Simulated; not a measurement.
# CO on a two-dimensional sheet of WSe₂ of the 1H type: a probe moved over the surface at fixed height

A grid of calculations on CO on a two-dimensional sheet of WSe₂ of the 1H type (12 atoms of substrate and one adsorbate in a 2 × 2 cell), to see where the energy is lowest and how it rises around there.

Computed with an electronic-structure code (DFT PBE+D3(BJ), scalar-relativistic, plane waves, PAW, unless a step's input says otherwise).

5 further runs of the same task are left out: 1 that didn't finish, 4 set aside as unsound or not needed.

### 1 Starting point

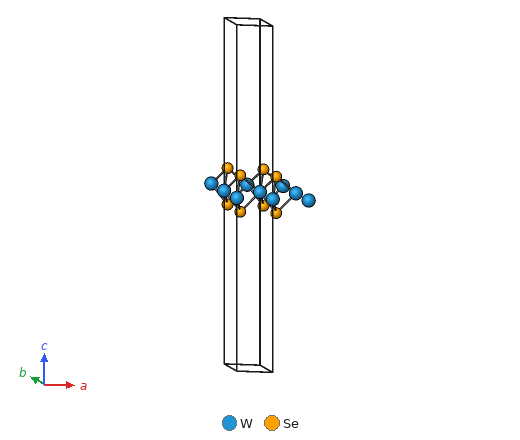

Start, viewed slightly off an axis; tungsten blue, selenium orange. 2×2×1 cells are drawn. Atoms on the faces are drawn again on the opposite ones.

As a file:

```
W Se
1.0
     3.28575    0.00000    0.00000
    -1.64288    2.84555    0.00000
     0.00000    0.00000   32.00000
W Se
1 2
Direct
  0.00000 0.00000 0.50000
  0.33333 0.66667 0.55264
  0.33333 0.66667 0.44736
```

This sheet was relaxed beforehand with the same method; its gap on the mesh is 1.67 eV.

### 2 The grid

Atoms count from 1 in the order of the input.

CO (O end down) is moved over the surface cell at a fixed height above a rigid substrate; the origin of the map has the adsorbate above Se5; the height is held at 3.70 Å.

First coordinate, position of O13 along the first surface vector, from above Se5: 6 values from 0.000 to 0.833, periodic. Second coordinate, position of O13 along the second surface vector, from above Se5: 6 values from 0.000 to 0.833, periodic.

Nothing else is relaxed. Points are written as (first, second).

The two vectors of the plane (Å): (3.286, 0.000, 0.000); (-1.643, 2.845, 0.000).

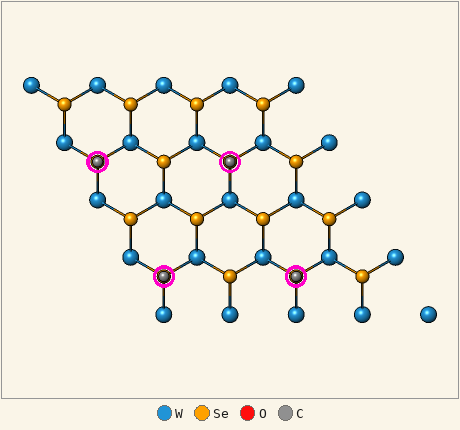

The geometry at (0/6, 0/6) of the map's two axes. Rings mark the moved atoms.

Of the runs on the grid, 8 are shown in the steps below; the others differ only in the two coordinates.

### 3 Grid point (0/6, 0/6) of the map's two axes

The cell repeats along c, and a dipole correction in the vacuum removes the field between the copies.

The input, input.yaml:

```yaml
crystal:
  lattice:
    - [6.5715067598, 1.0e-10, 0.0]
    - [-3.28575338, 5.6910917951, 0.0]
    - [0.0, 0.0, 22.518709376]
  atoms:
    - { symbol: W, position: [0.0, 0.0, 0.2524280852] }
    - { symbol: W, position: [0.0, 0.5, 0.2524280852] }
    - { symbol: W, position: [0.5, 0.0, 0.2524280852] }
    - { symbol: W, position: [0.5, 0.5, 0.2524280852] }
    - { symbol: Se, position: [0.1666666667, 0.3333333333, 0.3272260969] }
    - { symbol: Se, position: [0.1666666667, 0.8333333333, 0.3272260969] }
    - { symbol: Se, position: [0.6666666667, 0.3333333333, 0.3272260969] }
    - { symbol: Se, position: [0.6666666667, 0.8333333333, 0.3272260969] }
    - { symbol: Se, position: [0.1666666667, 0.3333333333, 0.1776300734] }
    - { symbol: Se, position: [0.1666666667, 0.8333333333, 0.1776300734] }
    - { symbol: Se, position: [0.6666666667, 0.3333333333, 0.1776300734] }
    - { symbol: Se, position: [0.6666666667, 0.8333333333, 0.1776300734] }
    - { symbol: O, position: [0.1666666667, 0.3333333333, 0.4915339148] }
    - { symbol: C, position: [0.1666666667, 0.3333333333, 0.5426025609] }
basis:
  ecutwfc: 420
kpoints:
  mp_grid: { grid: [6, 6, 1] }
hamiltonian:
  xc: pbe
  pseudopotentials: { kind: paw, paw: { folder: soft_1 } }
  dispersion: d3bj
scf:
  occupations: { method: gaussian, width: 0.05 }
output:
  forces: true
  eigenvalues: true
efield:
  axis: 3
  dipole_correction: true
  ramp_width: 0.04
```

On the command line:

```sh
dft run input.yaml --threads 2 --pin off --max-ram 6144MiB --backend cpu --events-out ev --progress --plain --runs-dir out
```

The program printed:

```text
Warning: RAYON_NUM_THREADS=2 ignored (pool sized by the plan → 2); use --threads N
Engine: dft, x86_64-unknown-linux-gnu
Pseudopotentials: kind: paw
Pseudopotential: W, paw, valence charge 14, recommended cutoff 420 eV (normal), <dir>
Pseudopotential: Se, paw, valence charge 16, recommended cutoff 420 eV (normal), <dir>
Pseudopotential: O, paw, valence charge 6, recommended cutoff 420 eV (normal), <dir>
Pseudopotential: C, paw, valence charge 4, recommended cutoff 420 eV (normal), <dir>
Functional definition: PBE
  parameter kappa = 0.804
  parameter beta = 0.06672455060314922
  exchange = pbe_x(kappa = kappa, mu = beta*pi^2/3)
  correlation = pbe_c(beta = beta)
Crystal: 14 atoms, lattice volume = 842.178 Å³
Basis set: ecut = 420 eV, 16347 PW (Γ), exchange–correlation on 90×90×320 points (8 copies of the dense FFT grid, shifted against one another)
Bands: 117, of which v1, the nominal top of the filled ones, is band 97 counted from 1 (96 counted from 0)
Symmetry: 6 space group operations
Space group: P3m1 (ITA 156), of the structure as read, at distance tolerance 9.4e-5 Å
k-points: 7 of 36 (time reversal used)
Non-local potential: W, projectors of the file, l = 0: 3, l = 1: 2, l = 2: 2, l = 3: 1
Non-local potential: Se, projectors of the file, l = 0: 2, l = 1: 2, l = 2: 3, l = 3: 1
Non-local potential: O, projectors of the file, l = 0: 2, l = 1: 2, l = 2: 1
Non-local potential: C, projectors of the file, l = 0: 2, l = 1: 2, l = 2: 1
PAW form: soft (Blöchl's): semilocal exchange-correlation on the pseudo side does not see the compensation charge
PAW one-centre angular grid: W, 590 points (default); XC on 64 Gauss nodes
PAW one-centre angular grid: Se, 590 points (default); XC on 64 Gauss nodes
PAW one-centre angular grid: O, 110 points (default); XC on 64 Gauss nodes
PAW one-centre angular grid: C, 110 points (default); XC on 64 Gauss nodes
Initial wavefunctions: pseudopotential atomic-orbital guess
Functional: x = pbe(κ = 0.804, μ = 0.2195149727645171), c = pbe(β = 0.06672455060314922)
SCF iter   1: F=—  HF=-86125.722196 eV  |F-HF|=—  |Δ(HF+E_count)|=         —  Δρ=2.76e-2  dr2=6.76e0  ethr=3.10e-3  p=0.000 e·Å  D=1.51e-6 V/Å  ΔV_dip=-0.00 eV  dr2_dipole=1.94e-3  V_vac-E_F(+/−)=5.62/5.62 eV  ⟨swp⟩=8.1  Hψ=3325  notcnv=0  defer=1
efield: sawtooth ramp at fractional position 0.8401 (placed from the atoms, in the widest stretch of the axis that holds none; the zero of the levels goes with the place), width 0.0400; the density the first Hamiltonian is built on has a dipole p = 0.000 e·Å; the dipole correction subtracts the counter field D = 1.51e-6 V/Å, which shifts the + side's vacuum level by -0.00 eV against the − side's; the planar-averaged density in the ramp window peaks in size at 9.0e-6 e/Å³
preconditioner: auto → Resta (q_TF=auto, 2.136 Å⁻¹)  ε∞=2.7  [insulator: Δε(μ)=1.594 eV  Ē_g=8.879 eV  σ=0.050 eV  W_gap=1.00  n_scr=134 (ndim 8)  ℏωp=11.4 eV  f_vac=0.648  D(μ)=0.00/eV (n_scr^D=0)  ε∞_Penn≈2.7  vacuum switching on, ρ_ref=5.7e-3 e/Å³]
SCF iter   2: F=—  HF=-86124.144919 eV  |F-HF|=—  |Δ(HF+E_count)|=    1.58e0  Δρ=1.46e-2  dr2=1.39e0  ethr=3.10e-3  p=0.056 e·Å  D=1.20e-2 V/Å  ΔV_dip=-0.27 eV  dr2_dipole=1.00e-2  V_vac-E_F(+/−)=4.50/4.77 eV  ⟨swp⟩=2.3  Hψ=1280  notcnv=0  defer=97
SCF iter   3: F=—  HF=-86123.941292 eV  |F-HF|=—  |Δ(HF+E_count)|=   2.04e-1  Δρ=9.00e-3  dr2=7.29e-1  ethr=7.15e-4  p=-0.095 e·Å  D=-2.05e-2 V/Å  ΔV_dip=0.46 eV  dr2_dipole=2.13e-2  V_vac-E_F(+/−)=4.97/4.51 eV  ⟨swp⟩=2.3  Hψ=1283  notcnv=0  defer=97
SCF iter   4: F=—  HF=-86123.806577 eV  |F-HF|=—  |Δ(HF+E_count)|=   1.35e-1  Δρ=1.89e-3  dr2=5.78e-2  ethr=3.76e-4  p=-0.008 e·Å  D=-1.72e-3 V/Å  ΔV_dip=0.04 eV  dr2_dipole=8.54e-3  V_vac-E_F(+/−)=4.40/4.36 eV  ⟨swp⟩=2.4  Hψ=1293  notcnv=0  defer=95
SCF iter   5: F=—  HF=-86123.811260 eV  |F-HF|=—  |Δ(HF+E_count)|=   4.68e-3  Δρ=1.27e-3  dr2=8.36e-2  ethr=2.98e-5  p=-0.058 e·Å  D=-1.25e-2 V/Å  ΔV_dip=0.28 eV  dr2_dipole=1.83e-2  V_vac-E_F(+/−)=4.49/4.21 eV  ⟨swp⟩=2.1  Hψ=1088  notcnv=0  defer=101
SCF iter   6: F=—  HF=-86123.803592 eV  |F-HF|=—  |Δ(HF+E_count)|=   7.67e-3  Δρ=3.31e-4  dr2=1.30e-3  ethr=2.98e-5  p=-0.024 e·Å  D=-5.12e-3 V/Å  ΔV_dip=0.12 eV  dr2_dipole=7.57e-5  V_vac-E_F(+/−)=4.38/4.26 eV  ⟨swp⟩=2.1  Hψ=956  notcnv=0  defer=101
SCF iter   7: F=—  HF=-86123.803918 eV  |F-HF|=—  |Δ(HF+E_count)|=   3.26e-4  Δρ=2.66e-4  dr2=1.72e-3  ethr=6.71e-7  p=-0.029 e·Å  D=-6.24e-3 V/Å  ΔV_dip=0.14 eV  dr2_dipole=9.09e-5  V_vac-E_F(+/−)=4.37/4.23 eV  ⟨swp⟩=3.0  Hψ=1340  notcnv=0  defer=99
SCF iter   8: F=—  HF=-86123.803748 eV  |F-HF|=—  |Δ(HF+E_count)|=   1.71e-4  Δρ=5.99e-5  dr2=5.51e-5  ethr=6.71e-7  p=-0.027 e·Å  D=-5.74e-3 V/Å  ΔV_dip=0.13 eV  dr2_dipole=2.21e-6  V_vac-E_F(+/−)=4.37/4.24 eV  ⟨swp⟩=2.0  Hψ=940  notcnv=0  defer=99
SCF iter   9: F=—  HF=-86123.803495 eV  |F-HF|=—  |Δ(HF+E_count)|=   2.53e-4  Δρ=1.50e-5  dr2=2.02e-6  ethr=2.84e-8  p=-0.026 e·Å  D=-5.61e-3 V/Å  ΔV_dip=0.13 eV  dr2_dipole=9.36e-9  V_vac-E_F(+/−)=4.36/4.23 eV  ⟨swp⟩=2.6  Hψ=1022  notcnv=0  defer=99
SCF iter  10: F=—  HF=-86123.803496 eV  |F-HF|=—  |Δ(HF+E_count)|=   9.23e-7  Δρ=5.68e-6  dr2=5.01e-7  ethr=1.04e-9  p=-0.026 e·Å  D=-5.56e-3 V/Å  ΔV_dip=0.13 eV  dr2_dipole=2.41e-9  V_vac-E_F(+/−)=4.36/4.23 eV  ⟨swp⟩=3.1  Hψ=1430  notcnv=0  defer=99
SCF iter  11: F=—  HF=-86123.803496 eV  |F-HF|=—  |Δ(HF+E_count)|=   4.74e-7  Δρ=1.07e-5  dr2=3.15e-6  ethr=2.58e-10  p=-0.026 e·Å  D=-5.55e-3 V/Å  ΔV_dip=0.13 eV  dr2_dipole=4.24e-9  V_vac-E_F(+/−)=4.36/4.23 eV  ⟨swp⟩=2.7  Hψ=1382  notcnv=0  defer=99  recentre
SCF iter  12: F=-86123.803496 eV  HF=-86123.803496 eV  |F-HF|=1.37e-8  |Δ(HF+E_count)|=   3.73e-7  Δρ=1.51e-6  dr2=2.16e-8  ethr=5.15e-11  p=-0.026 e·Å  D=-5.55e-3 V/Å  ΔV_dip=0.12 eV  dr2_dipole=2.12e-9  V_vac-E_F(+/−)=4.36/4.23 eV  ⟨swp⟩=13.1  Hψ=4349  notcnv=0
SCF 1 converged in 12 iterations: F = -86123.803496 eV  dr2 = 2.16e-8
SCF converged after 12 iterations
Free energy (F): -86123.803496 eV
Harris-Foulkes:  -86123.803496 eV  (|F-HF|=1.37e-8)
Internal energy: -86123.803496 eV  (E = F + TS)
E sigma→0 (E₀):  -86123.803496 eV
Fermi energy:    1.004218 eV
Dipole field:    D = -0.005517 V/Å  (p = -0.025677 e·Å, saw-weighted, corrected)
Work function:   Φ+ = 4.3571 eV   Φ− = 4.2328 eV
Levels:          The Fermi level and band energies are counted from a zero that moves with the ramp; work functions are not
--- Per-component energies (eV) ---
  E_band       = -5758.620815
  E_kinetic    = 2819.823723
  E_local      = -203093.621263  (includes V_loc(G=0)·N_el)
  E_nonlocal   = -2856.335858
  E_hartree    = 100684.713843
  E_xc         = -1867.751323
  E_vxc        = -1794.389331  (∫ρ·V_xc dr)
  E_paw        = -51612.122790  (= ΣΔE_a)
  E_vpaw       = -2201.216496  (= ΣTr[D̂ρ^β])
  E_aug_tail   = -0.001657  (compensation charges beyond the density's cutoff)
  E_efield     = 0.000071  (sawtooth field / dipole correction)
  E_vefield    = -2.272924  (∫n·V_field dr)
  E_ewald      = 69805.626499
  E_disp       = -4.134741  (pairwise vdW)
  E_smearing   = -0.000000  (= −TS)
  E_closure    = 0.000000  (closes the sum)
  Σ components = -86123.803496   (vs F -86123.803496, Δ=0.00e0)
--- Forces (eV/Å), atoms counted from 1 ---
  atom   1  W     -0.00000000     0.00587840     0.00102696
  atom   2  W      0.00509085    -0.00293920     0.00102696
  atom   3  W      0.00000000     0.00000000     0.00298027
  atom   4  W     -0.00509085    -0.00293920     0.00102696
  atom   5  Se    -0.00000000    -0.00000000    -0.00609179
  atom   6  Se     0.00016886     0.00009749     0.01118202
  atom   7  Se     0.00000000    -0.00019499     0.01118202
  atom   8  Se    -0.00016886     0.00009749     0.01118202
  atom   9  Se    -0.00000000    -0.00000000    -0.00492785
  atom  10  Se     0.00036566     0.00021111    -0.00211137
  atom  11  Se     0.00000000    -0.00042222    -0.00211137
  atom  12  Se    -0.00036566     0.00021111    -0.00211137
  atom  13  O      0.00000000     0.00000000     1.54152383
  atom  14  C     -0.00000000    -0.00000000    -1.56384551
  max |Σ_I F_I| component: 6.82e-5 eV/Å
--- Band table (eV; the first three rows and the last of 7) ---
  k-point 0: bands = ["-73.8075", "-73.7979", "-73.7968", "-73.7968", "-47.3673", "-47.3672", "-47.3672", "-47.3652", "-47.3652", "-47.3649", "-47.3647", "-47.3647", "-47.3645", "-47.3645", "-47.3626", "-47.3604", "-47.3602", "-47.3602", "-47.3536", "-47.3536", "-47.3365", "-47.3361", "-47.3361", "-47.3355", "-47.3351", "-47.3351", "-47.3342", "-47.3341", "-47.3341", "-47.3329", "-47.3327", "-47.3327", "-47.3322", "-47.3322", "-47.3236", "-47.3236", "-47.3214", "-47.3197", "-47.3197", "-47.3187", "-47.3165", "-47.3165", "-47.3165", "-47.3075", "-38.1623", "-38.1623", "-38.1612", "-38.0648", "-38.0169", "-38.0157", "-38.0157", "-37.9824", "-37.9824", "-37.9823", "-37.9271", "-37.9271", "-23.8656", "-14.6334", "-13.3936", "-12.6157", "-12.6157", "-12.6120", "-12.4066", "-12.4066", "-12.4029", "-8.9822", "-6.4973", "-6.4973", "-6.1966", "-6.1950", "-6.1950", "-6.0651", "-4.9801", "-4.9788", "-4.9788", "-4.0275", "-4.0247", "-4.0247", "-3.9028", "-2.7832", "-2.7825", "-2.7825", "-2.1204", "-2.1204", "-2.0804", "-2.0348", "-2.0348", "-2.0245", "-0.9898", "-0.9898", "-0.8393", "-0.8393", "-0.8359", "-0.6939", "-0.6927", "-0.6927", "-0.2434", "2.6568", "2.6568", "2.6573", "2.9544", "2.9544", "2.9810", "3.0200", "3.0200", "3.1701", "3.1701", "3.3220", "3.3220", "3.8966", "3.8966", "3.8981", "4.3304", "4.5918", "4.5926", "4.5926", "4.6064"]
  k-point 1: bands = ["-73.8068", "-73.7982", "-73.7971", "-73.7968", "-47.3672", "-47.3671", "-47.3669", "-47.3652", "-47.3650", "-47.3648", "-47.3647", "-47.3645", "-47.3645", "-47.3643", "-47.3628", "-47.3607", "-47.3605", "-47.3604", "-47.3537", "-47.3536", "-47.3365", "-47.3361", "-47.3361", "-47.3356", "-47.3352", "-47.3351", "-47.3341", "-47.3340", "-47.3340", "-47.3330", "-47.3328", "-47.3327", "-47.3323", "-47.3322", "-47.3237", "-47.3236", "-47.3213", "-47.3198", "-47.3197", "-47.3185", "-47.3167", "-47.3165", "-47.3165", "-47.3076", "-38.1537", "-38.1530", "-38.1465", "-38.0616", "-38.0195", "-38.0164", "-38.0157", "-37.9912", "-37.9911", "-37.9787", "-37.9431", "-37.9308", "-23.8656", "-14.5283", "-13.3399", "-12.7998", "-12.6260", "-12.6235", "-12.4890", "-12.4051", "-12.4026", "-8.9821", "-6.4983", "-6.4975", "-6.0301", "-6.0291", "-5.9302", "-5.9289", "-4.9375", "-4.9365", "-4.7675", "-4.0680", "-3.9986", "-3.9951", "-3.8997", "-2.8986", "-2.8978", "-2.6957", "-2.4382", "-2.2978", "-2.0179", "-1.9887", "-1.9860", "-1.9783", "-1.5459", "-1.5443", "-1.1689", "-0.9881", "-0.9761", "-0.7626", "-0.4205", "-0.4195", "-0.2678", "2.5775", "2.5786", "2.5848", "2.7017", "2.8594", "2.9257", "2.9619", "2.9629", "2.9931", "3.0117", "3.1861", "3.3506", "3.7763", "3.9374", "3.9377", "4.2856", "4.2875", "4.5526", "4.5840", "4.9076"]
  k-point 2: bands = ["-73.8050", "-73.7998", "-73.7974", "-73.7968", "-47.3671", "-47.3666", "-47.3662", "-47.3653", "-47.3649", "-47.3647", "-47.3647", "-47.3641", "-47.3640", "-47.3636", "-47.3633", "-47.3614", "-47.3611", "-47.3610", "-47.3539", "-47.3537", "-47.3364", "-47.3360", "-47.3359", "-47.3356", "-47.3354", "-47.3352", "-47.3340", "-47.3337", "-47.3337", "-47.3331", "-47.3330", "-47.3327", "-47.3325", "-47.3323", "-47.3237", "-47.3237", "-47.3210", "-47.3201", "-47.3197", "-47.3181", "-47.3171", "-47.3166", "-47.3166", "-47.3076", "-38.1330", "-38.1321", "-38.1042", "-38.0527", "-38.0283", "-38.0165", "-38.0157", "-38.0126", "-38.0124", "-37.9867", "-37.9686", "-37.9409", "-23.8656", "-14.2268", "-13.2496", "-13.1863", "-12.7004", "-12.6463", "-12.6438", "-12.4021", "-12.3996", "-8.9819", "-6.4999", "-6.4980", "-5.6175", "-5.6161", "-5.5521", "-5.2910", "-4.8366", "-4.8356", "-4.2645", "-4.2052", "-3.9409", "-3.9251", "-3.8842", "-3.2047", "-3.1525", "-3.1507", "-2.8033", "-2.5011", "-2.4996", "-2.4429", "-1.8613", "-1.8568", "-1.8305", "-1.7351", "-1.5873", "-1.1572", "-1.0795", "-0.9880", "-0.4261", "-0.3373", "-0.3369", "2.2585", "2.3072", "2.3587", "2.3618", "2.5049", "2.7313", "2.8802", "2.9234", "2.9753", "3.0254", "3.0300", "3.3763", "3.3792", "3.4189", "3.7522", "4.4156", "4.5721", "4.5756", "4.9989", "5.3258"]
  k-point 6: bands = ["-73.8019", "-73.8006", "-73.8006", "-73.7958", "-47.3668", "-47.3662", "-47.3660", "-47.3649", "-47.3647", "-47.3645", "-47.3645", "-47.3645", "-47.3643", "-47.3626", "-47.3624", "-47.3623", "-47.3621", "-47.3619", "-47.3539", "-47.3539", "-47.3364", "-47.3359", "-47.3358", "-47.3357", "-47.3354", "-47.3353", "-47.3337", "-47.3335", "-47.3335", "-47.3333", "-47.3333", "-47.3328", "-47.3325", "-47.3325", "-47.3237", "-47.3237", "-47.3205", "-47.3205", "-47.3198", "-47.3174", "-47.3174", "-47.3172", "-47.3163", "-47.3076", "-38.1036", "-38.0780", "-38.0641", "-38.0640", "-38.0640", "-38.0353", "-38.0340", "-38.0340", "-38.0100", "-37.9733", "-37.9732", "-37.9722", "-23.8656", "-13.5269", "-13.5268", "-13.5233", "-12.8333", "-12.8333", "-12.8296", "-12.3158", "-12.2270", "-8.9818", "-6.4997", "-6.4997", "-5.2234", "-5.1033", "-4.8080", "-4.8079", "-4.8037", "-4.3357", "-4.3354", "-4.3351", "-4.2054", "-3.9033", "-3.5647", "-3.5285", "-3.5277", "-3.5255", "-3.1534", "-3.0076", "-3.0075", "-3.0038", "-2.2237", "-1.8107", "-1.8098", "-1.8095", "-1.1613", "-1.1599", "-1.1532", "-0.6203", "-0.6202", "-0.6193", "0.1793", "1.8297", "1.8308", "1.8381", "1.8511", "2.6527", "2.6537", "2.6573", "2.7679", "2.7686", "2.7797", "2.9164", "2.9408", "2.9796", "3.7069", "4.4004", "4.4007", "4.4098", "5.1798", "5.7775", "5.7785"]
```

Wall time 13 s (2 threads of AMD EPYC 9R45 (Zen 5), shared host); peak memory 1.7 GiB.

This gives gap on the mesh 1.65 eV; ionisation potential 5.18 eV (top face), 5.06 eV (bottom face); electron affinity 3.53 eV (top face), 3.41 eV (bottom face); dipole along +c -0.026 e·Å per cell.

### 4 Point (0/6, 2/6) of the map's two axes

Changes to input.yaml since step 3:

```diff
@@ -18,4 +18,4 @@
     - { symbol: Se, position: [0.6666666667, 0.8333333333, 0.1776300734] }
-    - { symbol: O, position: [0.1666666667, 0.3333333333, 0.4915339148] }
-    - { symbol: C, position: [0.1666666667, 0.3333333333, 0.5426025609] }
+    - { symbol: O, position: [0.1666666667, 0.5, 0.4915339148] }
+    - { symbol: C, position: [0.1666666667, 0.5, 0.5426025609] }
 basis:
```

On the command line:

```sh
dft run input.yaml --threads 2 --pin off --max-ram 6144MiB --backend cpu --events-out ev --progress --plain --runs-dir out
```

The program printed (excerpt; [...] marks lines left out):

```text
[...]
SCF converged after 13 iterations
Free energy (F): -86123.808775 eV
[...]
E sigma→0 (E₀):  -86123.808775 eV
Fermi energy:    1.000603 eV
Dipole field:    D = -0.005895 V/Å  (p = -0.027434 e·Å, saw-weighted, corrected)
Work function:   Φ+ = 4.3651 eV   Φ− = 4.2324 eV
Levels:          The Fermi level and band energies are counted from a zero that moves with the ramp; work functions are not
[...]
  atom   2  W      0.00371907    -0.00109187     0.00677530
  atom   3  W     -0.00055622    -0.00084078     0.00292415
  atom   4  W     -0.00319107    -0.00207728     0.00211583
  atom   5  Se     0.00187723    -0.00412398     0.00625621
  atom   6  Se     0.00009527    -0.00027394     0.01340985
  atom   7  Se     0.00095018     0.00059261     0.01155614
  atom   8  Se    -0.00053130    -0.00001997     0.01134412
[...]
--- Band table (eV; the first three rows and the last of 20) ---
[...]
```

Run time: 40 s. Hardware: 2 threads of AMD EPYC 9R45 (Zen 5), shared host; peak memory 2.2 GiB.

This gives gap on the mesh 1.65 eV; ionisation potential 5.19 eV (top face), 5.06 eV (bottom face); electron affinity 3.54 eV (top face), 3.41 eV (bottom face); dipole along +c -0.027 e·Å per cell.

(Part 1 of 4 ends here.)
